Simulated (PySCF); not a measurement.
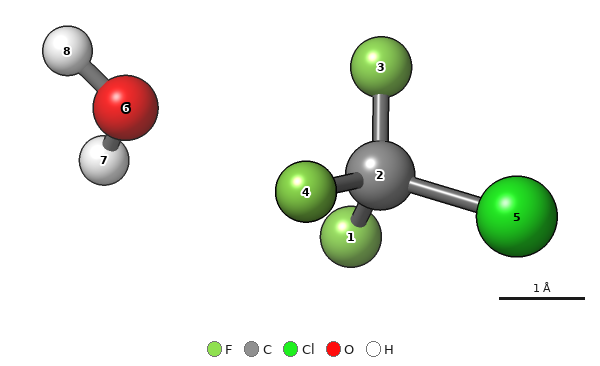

Figure 1. The structure (ball-and-stick view, seen at a tilt; atoms are numbered from 1 in the order of the input).

**NMR shielding calculation of CH2ClF3O**

System: CH2ClF3O, SMILES FC(F)(F)Cl.O.
Method: GIAO PBE0/pcSseg-2 NMR shielding, non-relativistic, gas phase (PySCF 2.14.0).

The geometry comes from this level: PBE0-D3(BJ)/def2-SVPD. Figures and captions count atoms from 1; the log counts them from 0 in places.

The input:
```
{"job": {"kind": "nmr", "xc": "PBE0", "basis": "pcSseg-2"}, "charge": 0, "multiplicity": 1, "parts": [{"atoms": "0-4", "charge": 0, "multiplicity": 1}, {"atoms": "5-7", "charge": 0, "multiplicity": 1}]}
F     -0.403843    -0.010073     1.246258
C     -0.027730    -0.032890    -0.019942
F     -0.397399    -1.174787    -0.564241
F     -0.600634     0.965225    -0.660749
Cl     1.733089     0.129199    -0.115994
O     -3.304433    -0.320731     0.315409
H     -3.541819    -0.192127     1.237310
H     -4.115242    -0.592936    -0.120829
```

The first line tells a small driver script what to run in PySCF; the rest is the geometry in Å.

Machine: 1 CPU thread, shared host.

Run as:
```bash
OMP_NUM_THREADS=1 python <driver script> task.json out
```

The program's output:
```
coarse grid: 8296 points
cycle   1  E = -873.6918522436  dE =  9.010e-01  |g| = 1.149e+00  |ddm| = 1.816e+00
cycle   2  E = -873.4031233421  dE =  2.887e-01  |g| = 1.793e+00  |ddm| = 1.174e+00
cycle   3  E = -873.9188914294  dE = -5.158e-01  |g| = 4.923e-02  |ddm| = 7.285e-01
cycle   4  E = -873.9191439669  dE = -2.525e-04  |g| = 3.032e-02  |ddm| = 4.046e-02
cycle   5  E = -873.9192867616  dE = -1.428e-04  |g| = 1.108e-02  |ddm| = 1.854e-02
cycle   6  E = -873.9193060236  dE = -1.926e-05  |g| = 1.578e-03  |ddm| = 4.461e-03
cycle   7  E = -873.9193063834  dE = -3.598e-07  |g| = 3.149e-04  |ddm| = 1.037e-03
final grid: 79720 points
cycle   8  E = -873.9146472211  dE = -8.856e-05  |g| = 5.045e-03  |ddm| = 2.108e-02
cycle   9  E = -873.9146461261  dE =  1.095e-06  |g| = 5.053e-03  |ddm| = 4.263e-03
cycle  10  E = -873.9146498762  dE = -3.750e-06  |g| = 1.215e-03  |ddm| = 2.441e-03
cycle  11  E = -873.9146500743  dE = -1.981e-07  |g| = 1.410e-04  |ddm| = 4.908e-04
cycle  12  E = -873.9146500771  dE = -2.809e-09  |g| = 3.437e-05  |ddm| = 1.201e-04
cycle  13  E = -873.9146500773  dE = -2.092e-10  |g| = 1.560e-05  |ddm| = 3.186e-05
converged SCF energy = -873.9146500773

GIAO shielding tensors (ppm)
atom      isotropic    diamagn.    paramagn.     s11        s22        s33       span
  0 F      207.518     469.624    -262.106    154.638    156.039    311.878    157.241
  1 C       42.313     238.126    -195.813     37.692     38.295     50.952     13.260
  2 F      205.999     468.742    -262.744    154.193    155.497    308.307    154.114
  3 F      206.021     468.846    -262.825    154.369    155.806    307.887    153.518
  4 Cl     577.113    1146.303    -569.190    334.928    336.178   1060.233    725.305
  5 O      326.496     381.943     -55.447    298.591    323.626    357.270     58.680
  6 H       30.801      29.769       1.032     22.562     26.333     43.509     20.947
  7 H       30.781      29.073       1.708     22.724     24.756     44.865     22.141

== part 1 alone, relaxed ==
coarse grid: 5968 points
cycle   1  E = -797.3783909307  dE =  9.035e-01  |g| = 9.494e-01  |ddm| = 1.561e+00
cycle   2  E = -797.1715969912  dE =  2.068e-01  |g| = 1.529e+00  |ddm| = 9.546e-01
cycle   3  E = -797.5313099332  dE = -3.597e-01  |g| = 3.688e-02  |ddm| = 5.953e-01
cycle   4  E = -797.5314640233  dE = -1.541e-04  |g| = 1.867e-02  |ddm| = 3.143e-02
cycle   5  E = -797.5315317299  dE = -6.771e-05  |g| = 3.245e-03  |ddm| = 1.382e-02
cycle   6  E = -797.5315332237  dE = -1.494e-06  |g| = 1.317e-03  |ddm| = 2.236e-03
final grid: 57768 points
cycle   7  E = -797.5321462888  dE = -6.425e-05  |g| = 4.661e-03  |ddm| = 1.921e-02
cycle   8  E = -797.5321449055  dE =  1.383e-06  |g| = 4.933e-03  |ddm| = 4.297e-03
cycle   9  E = -797.5321490103  dE = -4.105e-06  |g| = 1.095e-03  |ddm| = 2.570e-03
cycle  10  E = -797.5321491713  dE = -1.610e-07  |g| = 1.373e-04  |ddm| = 4.841e-04
cycle  11  E = -797.5321491736  dE = -2.256e-09  |g| = 3.841e-05  |ddm| = 7.928e-05
cycle  12  E = -797.5321491738  dE = -2.171e-10  |g| = 1.253e-05  |ddm| = 2.676e-05
converged SCF energy = -797.5321491738

GIAO shielding tensors (ppm)
atom      isotropic    diamagn.    paramagn.     s11        s22        s33       span
  0 F      207.770     468.312    -260.542    150.983    157.914    314.414    163.431
  1 C       41.914     238.161    -196.247     37.382     37.430     50.930     13.547
  2 F      207.854     468.308    -260.455    151.062    158.050    314.449    163.387
  3 F      207.793     468.308    -260.515    150.972    157.901    314.506    163.535
  4 Cl     581.579    1145.985    -564.405    344.662    344.901   1055.175    710.513

== part 2 alone, relaxed ==
coarse grid: 2328 points
cycle   1  E = -76.3078623580  dE = -7.376e-03  |g| = 6.603e-01  |ddm| = 9.313e-01
cycle   2  E = -76.2134628612  dE =  9.440e-02  |g| = 9.832e-01  |ddm| = 6.970e-01
cycle   3  E = -76.3855118238  dE = -1.720e-01  |g| = 2.979e-02  |ddm| = 4.268e-01
cycle   4  E = -76.3856626706  dE = -1.508e-04  |g| = 5.152e-03  |ddm| = 1.154e-02
cycle   5  E = -76.3856659918  dE = -3.321e-06  |g| = 6.270e-04  |ddm| = 2.276e-03
final grid: 21952 points
cycle   6  E = -76.3813656919  dE = -2.469e-05  |g| = 2.612e-03  |ddm| = 7.331e-03
cycle   7  E = -76.3813648300  dE =  8.619e-07  |g| = 3.329e-03  |ddm| = 2.163e-03
cycle   8  E = -76.3813666393  dE = -1.809e-06  |g| = 2.602e-04  |ddm| = 1.336e-03
cycle   9  E = -76.3813666502  dE = -1.087e-08  |g| = 1.870e-05  |ddm| = 8.994e-05
cycle  10  E = -76.3813666502  dE = -5.113e-11  |g| = 2.796e-06  |ddm| = 8.572e-06
converged SCF energy = -76.3813666502

GIAO shielding tensors (ppm)
atom      isotropic    diamagn.    paramagn.     s11        s22        s33       span
  0 O      328.852     383.024     -54.172    303.725    322.037    360.794     57.069
  1 H       30.852      30.781       0.071     23.540     24.978     44.037     20.497
  2 H       30.852      30.781       0.071     23.540     24.978     44.037     20.497
```

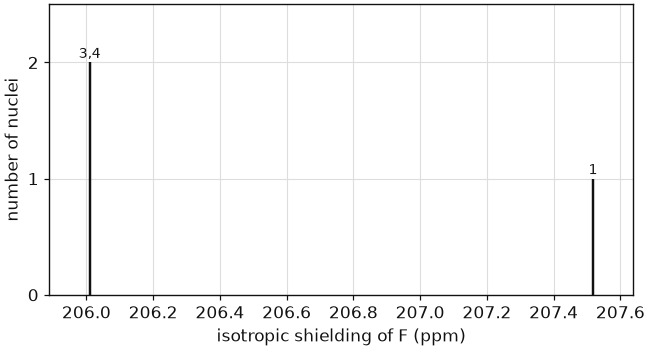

Figure 2. Isotropic shieldings of the fluorine nuclei in this fixed geometry, labelled by atom number; shielding grows to the right, so chemical shift grows to the left. The least shielded is F3 (206.0 ppm), the most shielded F1 (207.5 ppm).

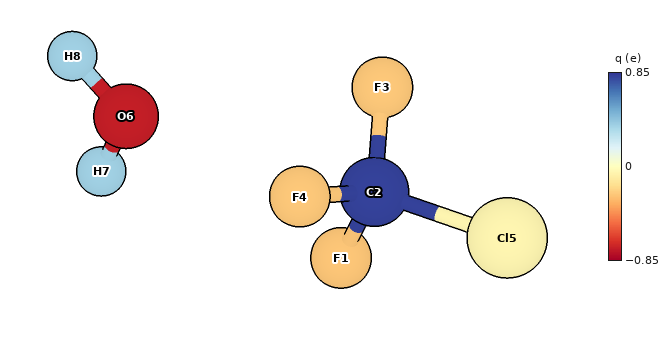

Figure 3. IAO charges, as the colour of each atom (ball-and-stick view, seen at a tilt; atoms are numbered from 1 in the order of the input). By element: F −0.26 to −0.25, C +0.81, Cl −0.05, O −0.74 and H +0.37 e.

Summary:

```json
{"quantity": "outcome", "value": "converged"}
{"quantity": "total energy", "value": "−873.914650 hartree"}
{"quantity": "HOMO", "value": "−9.11 eV"}
{"quantity": "LUMO", "value": "0.18 eV"}
{"quantity": "dipole moment", "value": "2.04 D"}
{"quantity": "isotropic shielding, F", "value": "206.0 to 207.5 ppm"}
{"quantity": "isotropic shielding, C", "value": "42.3 ppm"}
{"quantity": "isotropic shielding, Cl", "value": "577.1 ppm"}
{"quantity": "isotropic shielding, O", "value": "326.5 ppm"}
{"quantity": "isotropic shielding, H", "value": "30.8 ppm"}
{"quantity": "wall time", "value": "33 s"}
{"quantity": "peak memory", "value": "1 GiB"}
```

Hardware: one thread of Arm Neoverse V1. The machine was shared with other jobs.
